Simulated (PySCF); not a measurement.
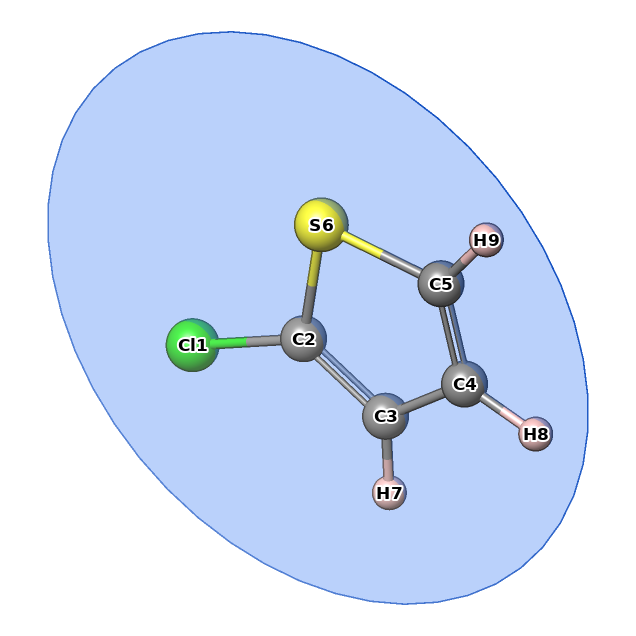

A disc through the centre of mass is drawn in. Depth is shown by fading: the farther an atom, the more it takes the colour of the background. Computed geometry: GFN2-xTB optimisation. No frequency run is at hand to confirm it as a minimum.

> Is the plane of the disc a mirror plane of the structure?

Yes. The reflection leaves Cl1, C2, C3, C4, C5, S6, H7, H8, H9 in place. The point group is Cs.

Cost: the TDDFT CAM-B3LYP/def2-SVPD run behind this (9 atoms in its input) took 17 s on one thread (processor not recorded).
